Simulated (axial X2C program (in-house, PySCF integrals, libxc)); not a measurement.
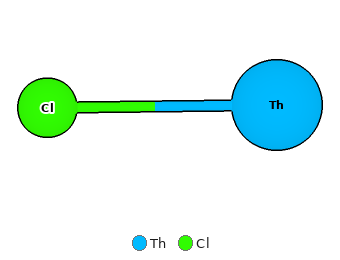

The molecule at the reference distance of 2.447 Å.

**Relativistic diatomic calculation for ThCl⁺**

ThCl⁺. The reference is closed-shell ThCl⁺; the roots are vertical excitation energies. The distance is the PBE0 minimum at charge 1. Computed at this level: EOM-EE-CCSD, two-component X2C with atomic mean-field Coulomb and Gaunt terms, Th dyall-cv3z, Cl dyall-av3z (cores contracted) (axial X2C program (in-house, PySCF integrals, libxc)).

**Input file**
```
{"zs": [90, 17], "q": 1, "bas": ["dyall-cv3z", "dyall-av3z"], "r0": 2.74, "eom": "ee", "thr": -2.0, "nmax": 88}
```

The line is the task of a batch: nuclear charges, charge, bases, a first guess of the distance and further settings. This report covers the levels named above. The log is that of the reference distance 2.447 Å.

Launched within a batch (the task file carries these settings):
```bash
python <driver script> task.json out
```

**Output**
```
two-component X2C + atomic mean field  HF
basis functions 289  fitting functions 1249  grid points 5079
iter        total energy     max residual
   1     -26932.976943595     7.13e-01
   2     -26933.021157784     9.02e-03
   3     -26933.024031194     2.87e-03
   4     -26933.025060617     2.17e-03
   5     -26933.025512407     1.91e-03
   6     -26933.026011337     1.49e-03
   7     -26933.026537933     7.49e-04
   8     -26933.026675171     4.48e-04
   9     -26933.026744655     2.94e-04
  10     -26933.026808748     2.49e-04
  11     -26933.026882866     1.68e-04
  12     -26933.026929847     1.09e-04
  13     -26933.026941031     6.99e-05
  14     -26933.026944698     4.82e-05
  15     -26933.026946242     2.20e-05
  16     -26933.026946483     5.64e-06
  17     -26933.026946503     2.20e-06
  18     -26933.026946505     7.89e-07
converged
one-electron -37189.69852439  Coulomb 10440.72686330  exact exchange -486.63725032  xc functional 0.00000000  nuclear repulsion 330.87091651  atomic mean-field constant -28.28895161
correlated 18  virtual 380  natural virtual 84  E(MP2) -0.476927532  MP2 remainder -0.137399075
iter   CCSD correlation   residual
   1     -0.348467747   1.49e-01
   2     -0.356878525   7.86e-02
   3     -0.360313761   5.04e-02
   4     -0.360585383   2.94e-02
   5     -0.360859552   1.59e-02
   6     -0.360983039   7.25e-03
   7     -0.360989641   3.83e-03
   8     -0.361039846   2.32e-03
   9     -0.361023653   1.51e-03
  10     -0.361031851   9.91e-04
  11     -0.361023008   6.65e-04
  12     -0.361025848   4.91e-04
  13     -0.361025286   3.83e-04
  14     -0.361025108   2.88e-04
  15     -0.361026747   1.89e-04
  16     -0.361025844   1.13e-04
  17     -0.361025356   6.13e-05
  18     -0.361025271   3.72e-05
  19     -0.361024747   2.44e-05
  20     -0.361024849   1.65e-05
  21     -0.361024711   1.11e-05
  22     -0.361024646   7.42e-06
  23     -0.361024638   5.09e-06
(T) -0.01520424308114788  T1 0.0248  D1 0.0502  max T2 0.190
EOM-EE-CCSD roots
2*Omega      energy/Eh   energy/eV  one-particle weight
    0       0.02433024      0.6621      0.966
    0       0.02564292      0.6978      0.962
    0       0.05916603      1.6100      0.964
    0       0.06386810      1.7379      0.902
    0       0.08193609      2.2296      0.965
    2      -0.00111944     -0.0305      0.971
    2       0.02722634      0.7409      0.957
    2       0.04147483      1.1286      0.912
    2       0.05988111      1.6294      0.956
    4       0.00357185      0.0972      0.969
    4       0.03427350      0.9326      0.958
    4       0.04585038      1.2477      0.924
    6       0.01114468      0.3033      0.970
```

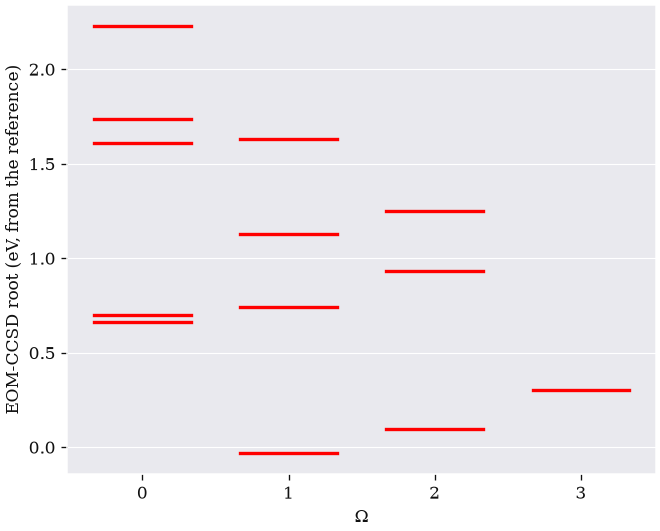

EOM-CCSD roots by Ω at 2.45 Å. The lowest has Ω = 1 and lies at −0.030 eV, with one-particle weight 0.97.

**Summary**

- outcome: converged
- HF energy of the reference ThCl⁺: −26933.02695 hartree
- MP2 energy of the reference ThCl⁺: −26933.50387 hartree
- CCSD energy of the reference ThCl⁺ (with the MP2 share of the virtual spinors left out of the coupled-cluster step): −26933.52537 hartree
- CCSD(T) energy of the reference ThCl⁺: −26933.54057 hartree
- T1 diagnostic (spinor form; for a closed shell √2 times the usual value): 0.025
- hardware: 1 thread of Arm Neoverse V1, 24 GiB of memory available, shared host
- wall time: 76 s
- peak memory: 1.1 GiB
